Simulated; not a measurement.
## Run report: LuTe, single-point calculation

- system: LuTe (2 atoms in the cell)
- method: DFT PBE, scalar-relativistic, plane waves, PAW, no spin polarisation

It belongs to a series of runs on one base structure; here: volume 27.624 Å³/atom. Figures and captions count atoms from 1; the log counts them from 0 in places.

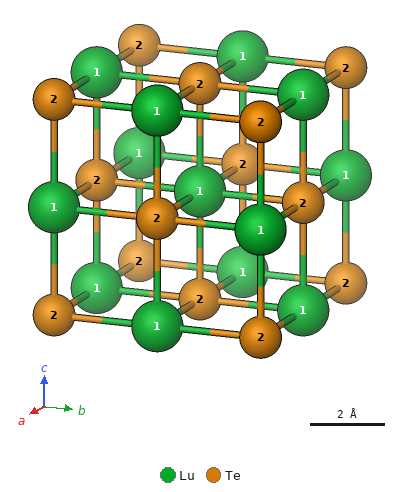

*The structure (ball-and-stick view of the cell 4 times as large as that of the calculation, set on its symmetry axes, seen slightly off an axis; atoms are numbered from 1 in the order of the input).*

Near neighbours in the crystal (not all of them lie inside the picture): Lu has 6 Te at 3.02 Å; Te has 6 Lu at 3.02 Å.

The input:
```yaml
crystal:
  lattice:
    - [0.0, 3.0229175027, 3.0229175027]
    - [3.0229175027, 0.0, 3.0229175027]
    - [3.0229175027, 3.0229175027, 0.0]
  atoms:
    - { symbol: Lu, position: [0.5, 0.5, 0.5] }
    - { symbol: Te, position: [0.0, 0.0, 0.0] }
basis:
  ecutwfc: 420
  ecutrho_ratio: 4
kpoints:
  mp_grid: { grid: [10, 10, 10] }
hamiltonian:
  xc: pbe
scf:
  occupations: { method: gaussian, width: 0.05 }
output:
  forces: true
  stress: true
  eigenvalues: true
```

Launched with:
```bash
dft run input.yaml --threads 8 --pin off --max-ram 15360MiB --backend cpu --events-out ev --progress --plain --runs-dir out
```

The program's output:
```
Engine: dft, x86_64-unknown-linux-gnu
Pseudopotentials: kind: paw
Pseudopotential: Lu, paw, valence charge 25, recommended cutoff 420 eV (normal), Lu.paw
Pseudopotential: Te, paw, valence charge 16, recommended cutoff 420 eV (normal), Te.paw
Functional definition: PBE
  parameter kappa = 0.804
  parameter beta = 0.06672455060314922
  exchange = pbe_x(kappa = kappa, mu = beta*pi^2/3)
  correlation = pbe_c(beta = beta)
Crystal: 2 atoms, lattice volume = 55.247 Å³
Basis set: ecut = 420 eV, 1067 PW (Γ), exchange–correlation on 60×60×60 points (8 copies of the dense FFT grid, shifted against one another)
Bands: 25, of which v1, the nominal top of the filled ones, is band 21 counted from 1 (20 counted from 0)
Symmetry: 48 space group operations
Space group: Fm-3m (ITA 225), of the structure as read, at distance tolerance 3.8e-5 Å
k-points: 47 of 1000
Non-local potential: Lu, projectors of the file, l = 0: 3, l = 1: 2, l = 2: 2, l = 3: 3
Non-local potential: Te, projectors of the file, l = 0: 2, l = 1: 2, l = 2: 2, l = 3: 2
PAW form: soft (Blöchl's): semilocal exchange-correlation on the pseudo side does not see the compensation charge
PAW one-centre angular grid: Lu, 590 points (default); XC on 64 Gauss nodes
PAW one-centre angular grid: Te, 590 points (default); XC on 64 Gauss nodes
Initial density: superposition of atomic densities (neutral atoms: chi_scale 0, normalization atom), corrected by the library's trained network
Initial wavefunctions: pseudopotential atomic-orbital guess
Functional: x = pbe(κ = 0.804, μ = 0.2195149727645171), c = pbe(β = 0.06672455060314922)
SCF iter   1: F=—  HF=-21714.472474 eV  |F-HF|=—  |Δ(HF+E_count)|=         —  Δρ=1.88e-3  dr2=3.96e-3  ethr=1.77e-3  ⟨swp⟩=6.1  Hψ=5574  notcnv=0
preconditioner: auto → Kerker (q_TF=auto, 2.596 Å⁻¹)  [metal: Δε(μ)=0.007 eV  Ē_g=8.192 eV  σ=0.050 eV  W_gap=0.08  n_scr=14 (ndim 8)  ℏωp=24.0 eV  f_vac=0.000  D(μ)=2.14/eV (n_scr^D=14)]
SCF iter   2: F=—  HF=-21714.469224 eV  |F-HF|=—  |Δ(HF+E_count)|=   3.25e-3  Δρ=1.51e-3  dr2=1.23e-3  ethr=9.66e-6  ⟨swp⟩=3.3  Hψ=3526  notcnv=0  defer=9
SCF iter   3: F=—  HF=-21714.467408 eV  |F-HF|=—  |Δ(HF+E_count)|=   1.82e-3  Δρ=8.66e-4  dr2=9.31e-4  ethr=3.00e-6  ⟨swp⟩=2.7  Hψ=2423  notcnv=0  defer=9
SCF iter   4: F=—  HF=-21714.467215 eV  |F-HF|=—  |Δ(HF+E_count)|=   1.93e-4  Δρ=4.66e-4  dr2=7.69e-5  ethr=2.27e-6  ⟨swp⟩=2.0  Hψ=2132  notcnv=0  defer=9
SCF iter   5: F=—  HF=-21714.467048 eV  |F-HF|=—  |Δ(HF+E_count)|=   1.67e-4  Δρ=1.29e-4  dr2=6.22e-6  ethr=1.88e-7  ⟨swp⟩=3.0  Hψ=2768  notcnv=0  defer=9
SCF iter   6: F=—  HF=-21714.467016 eV  |F-HF|=—  |Δ(HF+E_count)|=   3.29e-5  Δρ=9.72e-5  dr2=2.48e-6  ethr=1.52e-8  ⟨swp⟩=3.0  Hψ=2616  notcnv=0  defer=9
SCF iter   7: F=—  HF=-21714.466997 eV  |F-HF|=—  |Δ(HF+E_count)|=   1.81e-5  Δρ=2.34e-5  dr2=1.28e-7  ethr=6.05e-9  ⟨swp⟩=3.0  Hψ=2765  notcnv=0  defer=9
SCF iter   8: F=-21714.466997 eV  HF=-21714.466997 eV  |F-HF|=3.59e-8  |Δ(HF+E_count)|=   8.47e-7  Δρ=2.95e-6  dr2=5.85e-9  ethr=2.44e-10  ⟨swp⟩=10.0  Hψ=7872  notcnv=0
SCF 1 converged in 8 iterations: F = -21714.466997 eV  dr2 = 5.85e-9
  greatest PAW one-centre occupation: 0.998 electrons in one spin orbital (limit 2), on the Te atom at site 1 (counted from 0), in its partial waves of l = 2
SCF converged after 8 iterations
Free energy (F): -21714.466997 eV
Harris-Foulkes:  -21714.466997 eV  (|F-HF|=3.59e-8)
Internal energy: -21714.464302 eV  (E = F + TS)
E sigma→0 (E₀):  -21714.465649 eV
Entropy (-TS):   -0.002695 eV (-1.347 meV/atom)
Fermi energy:    14.425650 eV
--- Per-component energies (eV) ---
  E_band       = -219.179631
  E_kinetic    = 600.949000
  E_local      = -8010.843708  (includes V_loc(G=0)·N_el)
  E_nonlocal   = 266.420242
  E_hartree    = 3658.170373
  E_xc         = -343.674582
  E_vxc        = -364.209273  (∫ρ·V_xc dr)
  E_paw        = -12037.047993  (= ΣΔE_a)
  E_vpaw       = -27.843255  (= ΣTr[D̂ρ^β])
  E_aug_tail   = -0.000163  (compensation charges beyond the density's cutoff)
  E_ewald      = -5848.437471
  E_smearing   = -0.002695  (= −TS)
  E_closure    = -0.000000  (closes the sum)
  Σ components = -21714.466997   (vs F -21714.466997, Δ=0.00e0)
--- Forces (eV/Å), atoms counted from 1 ---
  atom   1  Lu     0.00000000     0.00000000     0.00000000
  atom   2  Te    -0.00000000     0.00000000     0.00000000
  max |Σ_I F_I| component: 1.40e-28 eV/Å
--- Stress (GPa, compression-positive) ---
        0.029438       0.000000      -0.000000
        0.000000       0.029438       0.000000
       -0.000000       0.000000       0.029438
  P = ⅓ Tr σ = 0.0294 GPa (0.294 kbar)
--- Band table (eV; the first three rows and the last of 47) ---
  k-point 0: bands = ["-43.2165", "-23.7162", "-23.7162", "-23.6890", "-23.6890", "-23.6890", "-13.9006", "-13.9006", "-13.9006", "0.6994", "7.9628", "7.9628", "7.9628", "8.0228", "8.0407", "8.0407", "8.0407", "12.1469", "12.1469", "12.1469", "14.2048", "14.2048", "14.2048", "14.8773", "14.8773"]
  k-point 1: bands = ["-43.2164", "-23.7163", "-23.7163", "-23.6890", "-23.6889", "-23.6889", "-13.9074", "-13.9006", "-13.9006", "0.7936", "7.9589", "7.9671", "7.9671", "8.0241", "8.0387", "8.0387", "8.0408", "11.3128", "11.7882", "11.7882", "14.3425", "14.3848", "14.3848", "15.3541", "15.3541"]
  k-point 2: bands = ["-43.2161", "-23.7167", "-23.7167", "-23.6888", "-23.6886", "-23.6886", "-13.9253", "-13.9005", "-13.9005", "1.0575", "7.9459", "7.9796", "7.9796", "8.0273", "8.0337", "8.0337", "8.0411", "9.9614", "11.1528", "11.1528", "14.4506", "14.7863", "14.7863", "16.4512", "16.4512"]
  k-point 46: bands = ["-43.2149", "-23.7164", "-23.7156", "-23.6887", "-23.6877", "-23.6866", "-13.9460", "-13.9356", "-13.9222", "1.8941", "7.9874", "7.9951", "8.0078", "8.0224", "8.0237", "8.0302", "8.0427", "9.1580", "9.5210", "9.6456", "14.5887", "15.1701", "16.0134", "17.2903", "17.3110"]
```

Key numbers:

```json
{"quantity": "outcome", "value": "converged"}
{"quantity": "space group (tolerance 0.01 Å)", "value": "Fm-3m (225)"}
{"quantity": "electrons treated", "value": "41"}
{"quantity": "free energy", "value": "−21714.4670 eV"}
{"quantity": "Fermi energy", "value": "14.426 eV"}
{"quantity": "gap on the k-point mesh", "value": "none (metallic)"}
{"quantity": "pressure", "value": "0.03 GPa"}
{"quantity": "largest force (length of the vector)", "value": "under 0.001 eV/Å"}
{"quantity": "hardware", "value": "8 threads of Intel Xeon @ 2.70GHz, 189 GiB of memory available, shared host"}
{"quantity": "wall time", "value": "1.2 s (CPU time 5.5 s)"}
{"quantity": "peak memory", "value": "0.47 GiB"}
```
